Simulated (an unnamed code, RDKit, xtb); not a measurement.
**Isomers of C5H10S2, a sample narrowed down**

Which of a sample of isomers of C5H10S2 is the most stable in the gas at 298.15 K, and what are its properties? The sample is small against all isomers, and the most stable one of this formula need not be in it.

The funnel: GFN2-xTB relaxations, single points with a density functional, relaxations at r2SCAN-D4/def2-SVP, harmonic vibrations (at GFN2-xTB), and a last energy at a higher level. All values are calculated.

## (1) Possible bonding patterns

Isomers were taken from a list of plausible structures; this is a sample, not all of them. That gives 14 candidates.

| label | SMILES | spin |
| --- | --- | --- |
| c010 | C[C@@H]1SCC[C@H]1S | singlet |
| c054 | CCC(=S)[C@H](C)S | singlet |
| c138 | CS[C@]1(C)CCS1 | singlet |
| c178 | CCC1[C@@H](S)[C@@H]1S | singlet |
| c280 | CCC1SCCS1 | singlet |
| c283 | S[C@@H]1CCCSC1 | singlet |
| c292 | CCS[C@@H]1C[C@H]1S | singlet |
| c392 | CSSCC1CC1 | singlet |
| c398 | C1CSCCSC1 | singlet |
| c472 | CCC1(S)CSC1 | singlet |
| c642 | SCCC[C@@H]1CS1 | singlet |
| c780 | C[C@@H]1CCSSC1 | singlet |
| c989 | CS[C@@H]1C[C@H](C)S1 | singlet |
| c990 | CSC1(CS)CC1 | singlet |

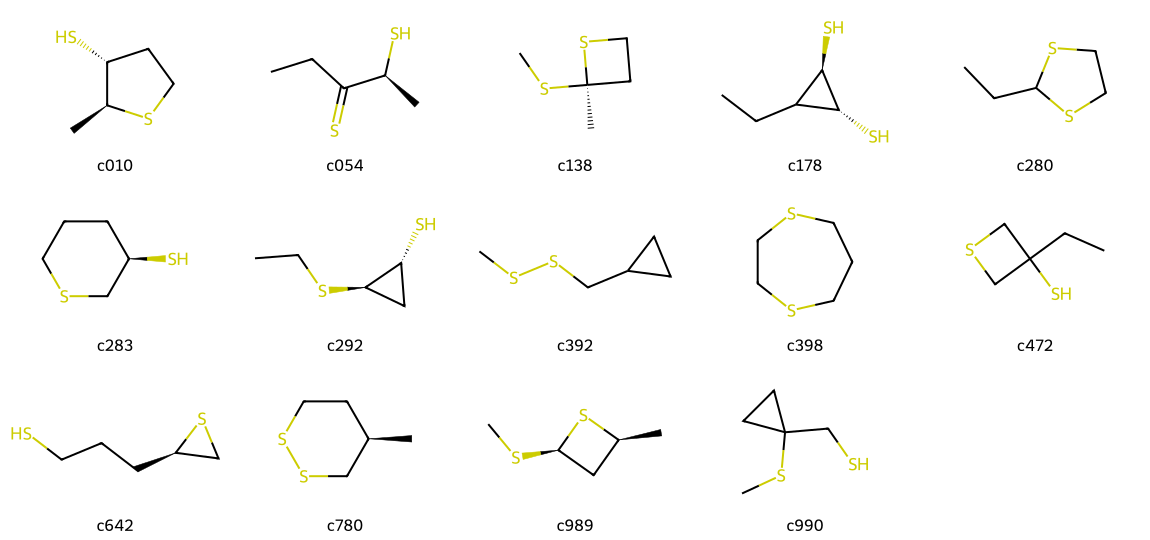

Structural formulas of the candidates.

Candidates are built by distance geometry, with a force field where one applies, in up to four conformers (letters a to d).

## (2) Cheap relaxation of all starts

All 48 starts are relaxed the same way. One of them, c010a (taken from a list of plausible isomers, embedded by distance geometry and MMFF94), in full:

Input file start.xyz:

```xyz
17
c010a
C     -1.884221     1.504914    -0.739118
C     -0.951262     0.643786     0.129995
C     -1.216257    -1.814192     1.266316
C     -0.753058    -0.703808     2.190100
C     -1.401451     0.581070     1.613996
S     -1.024368    -1.084872    -0.427375
S     -0.857341     2.091253     2.530953
H     -1.868409     2.574439    -0.411807
H     -1.588064     1.473772    -1.755687
H     -2.942489     1.175390    -0.647271
H      0.054905     0.996360     0.010644
H     -0.528651    -2.647315     1.391514
H     -2.194992    -2.124530     1.417165
H      0.321784    -0.592124     2.229130
H     -1.129813    -0.852396     3.206574
H     -2.498361     0.576913     1.691418
H      0.514837     1.936717     2.306810
```

Launch:

```console
$ xtb start.xyz --gfn 2 --opt
```

Output, cut to the lines that bear on the results:

```text
* xtb version 6.7.1
[...]
          :  # basis functions                  50          :
[...]
          :  # electrons                        42          :
[...]
          :  Hamiltonian                  GFN2-xTB          :
[...]
          :  net charge                          0          :
          :  unpaired electrons                  0          :
[...]
   *** convergence criteria satisfied after 11 iterations ***
[...]
   *** GEOMETRY OPTIMIZATION CONVERGED AFTER 8 ITERATIONS ***
[...]
   *** convergence criteria satisfied after 3 iterations ***
[...]
         ::                     SUMMARY                     ::
         :::::::::::::::::::::::::::::::::::::::::::::::::::::
         :: total energy             -22.305317598437 Eh    ::
         :: gradient norm              0.000379542097 Eh/a0 ::
         :: HOMO-LUMO gap              3.618417958239 eV    ::
         ::.................................................::
         :: SCC energy               -22.542855999067 Eh    ::
         :: -> isotropic ES            0.008045310385 Eh    ::
         :: -> anisotropic ES          0.002061078629 Eh    ::
         :: -> anisotropic XC          0.015609612737 Eh    ::
         :: -> dispersion             -0.014423280009 Eh    ::
         :: repulsion energy           0.237538400630 Eh    ::
         :: add. restraining           0.000000000000 Eh    ::
         :: total charge              -0.000000000000 e     ::
         :::::::::::::::::::::::::::::::::::::::::::::::::::::
[...]
        21        2.0000           -0.3613257              -9.8322 (HOMO)
        22                         -0.2283513              -6.2138 (LUMO)
[...]
     #   Z          covCN         q      C6AA      α(0)
     1   6          3.780    -0.105    22.522     6.761
     2   6          3.877     0.035    19.936     6.348
     3   6          3.806    -0.006    20.674     6.473
     4   6          3.906    -0.051    21.420     6.578
     5   6          3.933     0.041    19.819     6.327
     6  16          2.112    -0.219   150.386    20.640
     7  16          1.945    -0.281   153.177    20.831
     8   1          0.925     0.052     2.290     2.367
     9   1          0.925     0.052     2.301     2.372
    10   1          0.925     0.048     2.342     2.393
    11   1          0.924     0.037     2.485     2.465
    12   1          0.925     0.053     2.289     2.366
    13   1          0.925     0.044     2.392     2.418
    14   1          0.924     0.042     2.418     2.432
[...]
     #   Z sym  total        # sym  WBO       # sym  WBO       # sym  WBO
 ---------------------------------------------------------------------------
     1   6      3.993 --     2      1.020    10      0.985     9      0.984
                             8      0.977
     2   6      3.979 --     1      1.020     5      0.994    11      0.968
                             6      0.955
     3   6      3.983 --     4      1.011     6      0.983    13      0.979
                            12      0.976
     4   6      3.996 --     3      1.011     5      0.999    14      0.975
                            15      0.970
     5   6      3.974 --     4      0.999     2      0.994     7      0.974
                            16      0.963
     6  16      2.055 --     3      0.983     2      0.955
     7  16      2.028 --     5      0.974    17      0.960
     8   1      0.997 --     1      0.977
[...]
molecular dipole:
                 x           y           z       tot (Debye)
 q only:        0.157      -0.138       0.213
   full:        0.180      -0.244       0.429       1.336
molecular quadrupole (traceless):
[...]
          | TOTAL ENERGY              -22.305317598437 Eh   |
          | GRADIENT NORM               0.000379542097 Eh/α |
          | HOMO-LUMO GAP               3.618417958239 eV   |
           -------------------------------------------------
[...]
```

## (3) The minima found

48 of the 48 relaxations converged; 3 ended on a minimum already found. 45 distinct structures remain, the lowest 22 here:

| label | start | SMILES after | spin | energy (kcal/mol) |
| --- | --- | --- | --- | --- |
| c780a | drawn | C[C@@H]1CCSSC1 | singlet | 0.0 |
| c780b | drawn | C[C@@H]1CCSSC1 | singlet | 3.1 |
| c780c | drawn | C[C@@H]1CCSSC1 | singlet | 4.6 |
| c010a | drawn | C[C@@H]1SCC[C@H]1S | singlet | 12.5 |
| c010b | drawn | C[C@@H]1SCC[C@H]1S | singlet | 13.2 |
| c283a | drawn | S[C@@H]1CCCSC1 | singlet | 13.4 |
| c010c | drawn | C[C@@H]1SCC[C@H]1S | singlet | 13.9 |
| c283b | drawn | S[C@@H]1CCCSC1 | singlet | 17.0 |
| c280a | drawn | CCC1SCCS1 | singlet | 18.4 |
| c283c | drawn | S[C@@H]1CCCSC1 | singlet | 18.7 |
| c280b | drawn | CCC1SCCS1 | singlet | 19.3 |
| c398a | drawn | C1CSCCSC1 | singlet | 24.6 |
| c392c | drawn | CSSCC1CC1 | singlet | 25.2 |
| c392d | drawn | CSSCC1CC1 | singlet | 25.4 |
| c392b | drawn | CSSCC1CC1 | singlet | 25.4 |
| c472a | drawn | CCC1(S)CSC1 | singlet | 26.7 |
| c472c | drawn | CCC1(S)CSC1 | singlet | 26.8 |
| c392a | drawn | CSSCC1CC1 | singlet | 27.0 |
| c472b | drawn | CCC1(S)CSC1 | singlet | 27.1 |
| c472d | drawn | CCC1(S)CSC1 | singlet | 27.1 |
| c138b | drawn | CS[C@]1(C)CCS1 | singlet | 28.5 |
| c989c | drawn | CS[C@@H]1C[C@H](C)S1 | singlet | 28.5 |

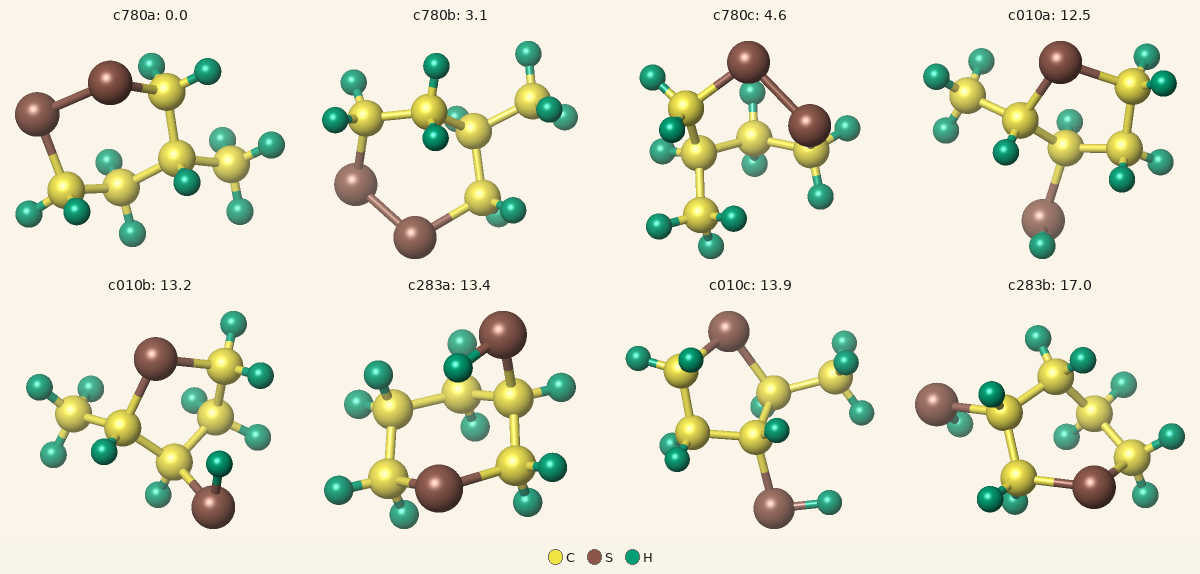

The 8 lowest minima that did not fall apart, with their GFN2-xTB energies in kcal/mol.

## (4) Single points on the low minima

A choice of the minima (the low ones first, few conformers of a pattern, up to a cap) and the lowest that fell apart get a single point at r2SCAN-D4/def2-SVP on the tight-binding geometry, and one at HF/STO-3G for comparison. The lowest singlets are also tried as triplets at the same geometry (label ending in t). Within 30 kcal/mol but not screened, among others: c780c, c010c, c283c, c392b, c392a, c472b, c472d. The first, c780a:

Input file input.yaml:

```yaml
crystal:
  periodic: [false, false, false]
  atoms:
    - {symbol: C, position_ang: [-1.775803, -0.182655, 1.908460]}
    - {symbol: C, position_ang: [-0.601710, 0.328356, 1.074823]}
    - {symbol: C, position_ang: [-0.635524, 1.861097, 1.008669]}
    - {symbol: C, position_ang: [0.579061, 2.477046, 0.328616]}
    - {symbol: C, position_ang: [-0.651911, -0.306934, -0.312019]}
    - {symbol: S, position_ang: [0.609509, 2.066921, -1.453986]}
    - {symbol: S, position_ang: [0.864179, 0.055234, -1.267863]}
    - {symbol: H, position_ang: [-1.740143, 0.236727, 2.911131]}
    - {symbol: H, position_ang: [-1.745500, -1.266601, 1.988023]}
    - {symbol: H, position_ang: [-2.719876, 0.103145, 1.449487]}
    - {symbol: H, position_ang: [0.334494, 0.020453, 1.555828]}
    - {symbol: H, position_ang: [-1.537966, 2.179697, 0.480305]}
    - {symbol: H, position_ang: [-0.689805, 2.251606, 2.028310]}
    - {symbol: H, position_ang: [0.542430, 3.564147, 0.372996]}
    - {symbol: H, position_ang: [1.512229, 2.124779, 0.768181]}
    - {symbol: H, position_ang: [-1.506740, 0.048309, -0.887918]}
    - {symbol: H, position_ang: [-0.688990, -1.392739, -0.239735]}
basis:
  gaussian: {orbitals: def2-SVP}
hamiltonian: {xc: {name: r2SCAN}, dispersion: d4}
scf: {lower_state_search: "off"}
```

Launch:

```console
$ dft run input.yaml --threads 4 --pin off --max-ram 7830MiB --events-out events.jsonl --progress --plain --runs-dir runs
```

Output, cut to the lines that bear on the results:

```text
Warning: RAYON_NUM_THREADS=4 ignored (pool sized by the plan → 4); use --threads N
Functional definition: r2SCAN
  name "r2SCAN"
[...]
1780 factors; their error is unknown
[...]
mean field -27003.96297730 eV, -992.3773354724 hartree, gradient 7.5e-6 eV, S^2 0.000000; 0 other end points of the search recorded, 0 dependent functions left out
reference -27003.96298793 eV, -992.3773358629 hartree; 36, 36 occupied and 120, 120 virtual orbitals, 1780 factors
Total energy: -27004.09700330 eV, -992.3822608369 hartree
Checks for a lower state left out: stability, starts, cluster_reference, orbital_swaps, neighbouring_geometries, increment
```

It took 2.3 s on 4 threads of Arm Neoverse V2, shared host; peak memory 0.23 GiB.

Relative energies in kcal/mol, each column from its lowest structure that stays in one piece:

| label | SMILES | spin | GFN2-xTB | HF/STO-3G | r2SCAN-D4/def2-SVP |
| --- | --- | --- | --- | --- | --- |
| c780a | C[C@@H]1CCSSC1 | singlet | 0.0 | 0.0 | 0.0 |
| c283a | S[C@@H]1CCCSC1 | singlet | 13.4 | 7.6 | 1.1 |
| c010a | C[C@@H]1SCC[C@H]1S | singlet | 12.5 | 7.0 | 3.2 |
| c010b | C[C@@H]1SCC[C@H]1S | singlet | 13.2 | 9.0 | 3.3 |
| c780b | C[C@@H]1CCSSC1 | singlet | 3.1 | 4.7 | 4.8 |
| c280b | CCC1SCCS1 | singlet | 19.3 | 4.0 | 6.0 |
| c280a | CCC1SCCS1 | singlet | 18.4 | 3.4 | 6.0 |
| c283b | S[C@@H]1CCCSC1 | singlet | 17.0 | 12.1 | 7.8 |
| c398a | C1CSCCSC1 | singlet | 24.6 | 13.1 | 10.5 |
| c138b | CS[C@]1(C)CCS1 | singlet | 28.5 | 23.8 | 21.5 |
| c989c | CS[C@@H]1C[C@H](C)S1 | singlet | 28.5 | 22.1 | 21.6 |
| c472c | CCC1(S)CSC1 | singlet | 26.8 | 28.7 | 21.6 |
| c472a | CCC1(S)CSC1 | singlet | 26.7 | 28.0 | 21.7 |
| c392c | CSSCC1CC1 | singlet | 25.2 | 44.2 | 26.4 |
| c392d | CSSCC1CC1 | singlet | 25.4 | 44.3 | 26.7 |
| c780at | C[C@@H]1CCSSC1 | triplet | – | – | 87.4 |
| c010at | C[C@@H]1SCC[C@H]1S | triplet | – | – | 117.0 |
| c283at | S[C@@H]1CCCSC1 | triplet | – | – | 125.2 |

Measured from c780a, GFN2-xTB misplaces c398a by 14 kcal/mol against r2SCAN-D4/def2-SVP, so minima dropped on its energies alone could hide the lowest isomer.

## (5) Third filter: density-functional geometries

5 candidates are relaxed at r2SCAN-D4/def2-SVP (chosen among the lowest in one piece, one conformer a pattern). The first, c780a:

Input file input.yaml:

```yaml
crystal:
  periodic: [false, false, false]
  atoms:
    - symbol: C
      position_ang: [-1.775803, -0.182655, 1.908460]
    - symbol: C
      position_ang: [-0.601710, 0.328356, 1.074823]
    - symbol: C
      position_ang: [-0.635524, 1.861097, 1.008669]
    - symbol: C
      position_ang: [0.579061, 2.477046, 0.328616]
    - symbol: C
      position_ang: [-0.651911, -0.306934, -0.312019]
    - symbol: S
      position_ang: [0.609509, 2.066921, -1.453986]
    - symbol: S
      position_ang: [0.864179, 0.055234, -1.267863]
    - symbol: H
      position_ang: [-1.740143, 0.236727, 2.911131]
    - symbol: H
      position_ang: [-1.745500, -1.266601, 1.988023]
    - symbol: H
      position_ang: [-2.719876, 0.103145, 1.449487]
    - symbol: H
      position_ang: [0.334494, 0.020453, 1.555828]
    - symbol: H
      position_ang: [-1.537966, 2.179697, 0.480305]
    - symbol: H
      position_ang: [-0.689805, 2.251606, 2.028310]
    - symbol: H
      position_ang: [0.542430, 3.564147, 0.372996]
    - symbol: H
      position_ang: [1.512229, 2.124779, 0.768181]
    - symbol: H
      position_ang: [-1.506740, 0.048309, -0.887918]
    - symbol: H
      position_ang: [-0.688990, -1.392739, -0.239735]
basis:
  gaussian:
    orbitals: def2-SVP
scf:
  lower_state_search: "off"
relax:
  f_tol: 0.006
hamiltonian:
  xc: r2scan
  dispersion: d4
```

Launch:

```console
$ dft run input.yaml --threads 4 --pin off --max-ram 7830MiB --events-out events.jsonl --progress --plain --runs-dir runs
```

Output, cut to the lines that bear on the results:

```text
Warning: RAYON_NUM_THREADS=4 ignored (pool sized by the plan → 4); use --threads N
[...]
[... 2 set-up lines as earlier in the session ...]
[...]
1780 factors; their error is unknown
[...]
mean field -27003.96297570 eV, -992.3773354136 hartree, gradient 7.0e-6 eV, S^2 0.000000; 0 other end points of the search recorded, 0 dependent functions left out
[...]
reference -27003.96298633 eV, -992.3773358041 hartree; 36, 36 occupied and 120, 120 virtual orbitals, 1780 factors
relax step   1: F+E_penalty+E_count = -27004.09699107 eV  Δ(F+E_penalty+E_count) = +0.000e0 eV  max|allowed force component| = 6.853e-1 eV/Å  Δτ_max = 0.0000 Å  (20 SCF iters, accepted)
[...]
relax step   6: F+E_penalty+E_count = -27004.17040620 eV  Δ(F+E_penalty+E_count) = -1.841e-5 eV  max|allowed force component| = 6.323e-3 eV/Å  Δτ_max = 0.0059 Å  (20 SCF iters, accepted)
[...]
Atom 8 at    -1.798423    -1.275163     1.981257 Å, force     0.000144     0.000365     0.000088 eV/Å
Atom 9 at    -2.752561     0.120515     1.420111 Å, force     0.000368     0.000273    -0.000516 eV/Å
Atom 10 at     0.325267    -0.010117     1.572603 Å, force    -0.000453     0.000196    -0.000090 eV/Å
Atom 11 at    -1.539588     2.207956     0.562002 Å, force    -0.000459    -0.000571     0.000165 eV/Å
Atom 12 at    -0.610578     2.229925     2.071626 Å, force     0.000801     0.001056    -0.001310 eV/Å
Atom 13 at     0.512915     3.597715     0.351214 Å, force     0.001196     0.002661    -0.000144 eV/Å
Atom 14 at     1.545266     2.195717     0.749357 Å, force    -0.001332     0.000772     0.000947 eV/Å
Atom 15 at    -1.521264    -0.021533    -0.887123 Å, force    -0.000162    -0.000569     0.002021 eV/Å
Atom 16 at    -0.642733    -1.428031    -0.222279 Å, force    -0.000201    -0.001496    -0.001173 eV/Å
Dipole moment:    -0.276797     0.001571     0.515314 e Å
Checks for a lower state left out: stability, starts, cluster_reference, orbital_swaps, neighbouring_geometries, increment
```

Run time: 18 s. Hardware: 4 threads of Arm Neoverse V2, shared host; peak memory 0.24 GiB.

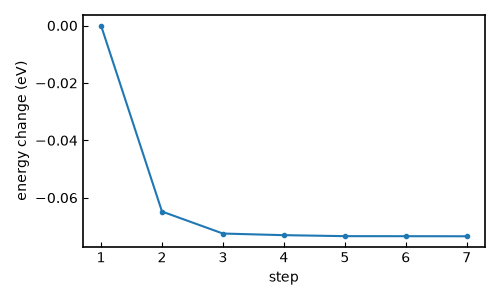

Energy along the run, all evaluated steps.

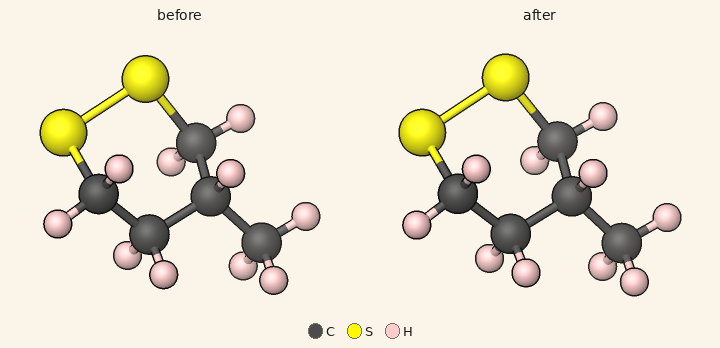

Before and after, at one scale.

After the run. Some bond lengths: C1–C2 1.529 Å, C2–C3 1.538 Å, C3–C4 1.527 Å, C2–C5 1.533 Å, C4–S6 1.829 Å, C5–S7 1.828 Å, S6–S7 2.081 Å, C1–H8 1.102 Å, C1–H9 1.102 Å, C1–H10 1.103 Å, C2–H11 1.107 Å, C3–H12 1.106 Å, C3–H13 1.106 Å, C4–H14 1.103 Å, C4–H15 1.103 Å, C5–H16 1.104 Å. Some angles: C1–C2–C3 110.1°, C1–C2–C5 109.7°, C3–C2–C5 113.3°, C2–C3–C4 115.9°, C3–C4–S6 112.7°, C2–C5–S7 113.5°, C4–S6–S7 98.0°, C5–S7–S6 98.4°, C1–C2–H11 108.7°, C3–C2–H11 107.9°.

## (6) The relaxed candidates

| label | spin | r2SCAN-D4/def2-SVP (kcal/mol) | r2SCAN-D4/def2-SVP, relaxed (kcal/mol) | time |
| --- | --- | --- | --- | --- |
| c780a | singlet | 0.0 | 0.0 | 18 s |
| c283a | singlet | 1.1 | 1.5 | 16 s |
| c010a | singlet | 3.2 | 3.5 | 23 s |
| c280b | singlet | 6.0 | 6.3 | 20 s |
| c398a | singlet | 10.5 | 11.2 | 15 s |

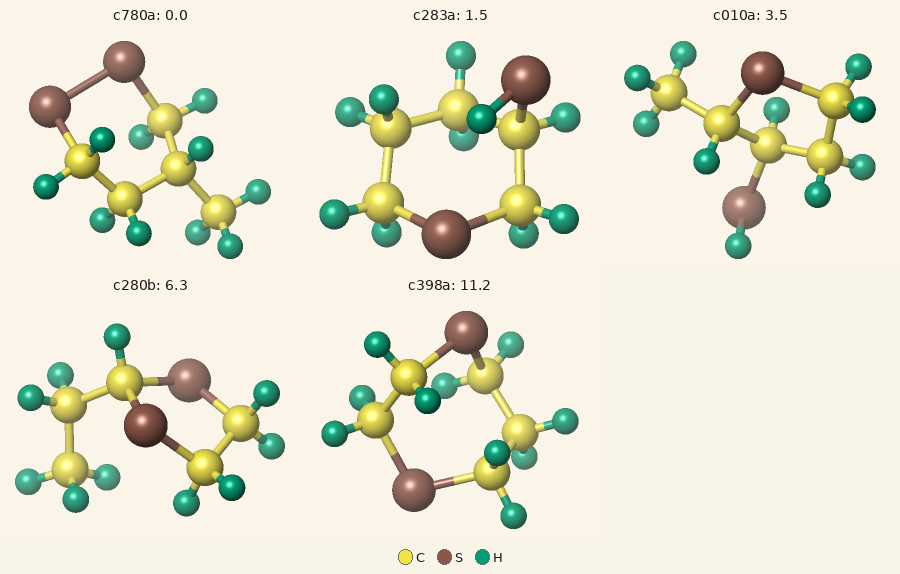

The relaxed structures, with energies at r2SCAN-D4/def2-SVP in kcal/mol.

## (7) Are they minima? Harmonic frequencies

The lowest few in one piece go on as finalists. In this search the thermal terms come from GFN2-xTB at its own nearest minimum. The first, c780a:

Input file start.xyz:

```xyz
17
c780a
C     -1.800884    -0.177039     1.892196
C     -0.607903     0.319636     1.075604
C     -0.601130     1.856963     1.030657
C      0.580628     2.497224     0.306895
C     -0.628122    -0.327597    -0.313971
S      0.613918     2.098428    -1.477516
S      0.860367     0.038749    -1.309079
H     -1.787243     0.245241     2.909754
H     -1.798423    -1.275163     1.981257
H     -2.752561     0.120515     1.420111
H      0.325267    -0.010117     1.572603
H     -1.539588     2.207956     0.562002
H     -0.610578     2.229925     2.071626
H      0.512915     3.597715     0.351214
H      1.545266     2.195717     0.749357
H     -1.521264    -0.021533    -0.887123
H     -0.642733    -1.428031    -0.222279
```

Launch:

```console
$ xtb start.xyz --gfn 2 --ohess tight
```

Output, cut to the lines that bear on the results:

```text
* xtb version 6.7.1
[...]
          :  # basis functions                  50          :
[...]
          :  # electrons                        42          :
[...]
          :  Hamiltonian                  GFN2-xTB          :
[...]
          :  net charge                          0          :
          :  unpaired electrons                  0          :
[...]
   *** convergence criteria satisfied after 11 iterations ***
[...]
   *** GEOMETRY OPTIMIZATION CONVERGED AFTER 9 ITERATIONS ***
[...]
   *** convergence criteria satisfied after 3 iterations ***
[...]
         ::                     SUMMARY                     ::
         :::::::::::::::::::::::::::::::::::::::::::::::::::::
         :: total energy             -22.325272496693 Eh    ::
         :: gradient norm              0.000083955695 Eh/a0 ::
         :: HOMO-LUMO gap              3.144665218495 eV    ::
         ::.................................................::
         :: SCC energy               -22.567333122752 Eh    ::
         :: -> isotropic ES            0.004627509281 Eh    ::
         :: -> anisotropic ES          0.001922088945 Eh    ::
         :: -> anisotropic XC          0.016263255933 Eh    ::
         :: -> dispersion             -0.014594572117 Eh    ::
         :: repulsion energy           0.242060626059 Eh    ::
         :: add. restraining           0.000000000000 Eh    ::
         :: total charge              -0.000000000000 e     ::
         :::::::::::::::::::::::::::::::::::::::::::::::::::::
[...]
        21        2.0000           -0.3596325              -9.7861 (HOMO)
        22                         -0.2440682              -6.6414 (LUMO)
[...]
molecular dipole:
                 x           y           z       tot (Debye)
 q only:       -0.542      -0.005       0.913
   full:       -0.725       0.002       1.246       3.663
molecular quadrupole (traceless):
[...]
          | TOTAL ENERGY              -22.325272496693 Eh   |
          | TOTAL ENTHALPY            -22.175171499489 Eh   |
          | TOTAL FREE ENERGY         -22.216348727832 Eh   |
          | GRADIENT NORM               0.000083967729 Eh/α |
[...]
```

## (8) Zero-point energy and free-energy terms

As xtb prints them, at 298.15 K, with its own treatment of low modes:

| label | SMILES | spin | lowest mode (cm⁻¹) | zero-point (kcal/mol) | G − E (kcal/mol) |
| --- | --- | --- | --- | --- | --- |
| c780a | C[C@@H]1CCSSC1 | singlet | 120 | 88.7 | 68.4 |
| c283a | S[C@@H]1CCCSC1 | singlet | 119 | 86.9 | 66.7 |
| c010a | C[C@@H]1SCC[C@H]1S | singlet | 58 | 86.3 | 65.4 |
| c280b | CCC1SCCS1 | singlet | 57 | 87.7 | 66.9 |
| c398a | C1CSCCSC1 | singlet | 67 | 88.1 | 68.2 |

(Continued in part 2 of 2.)
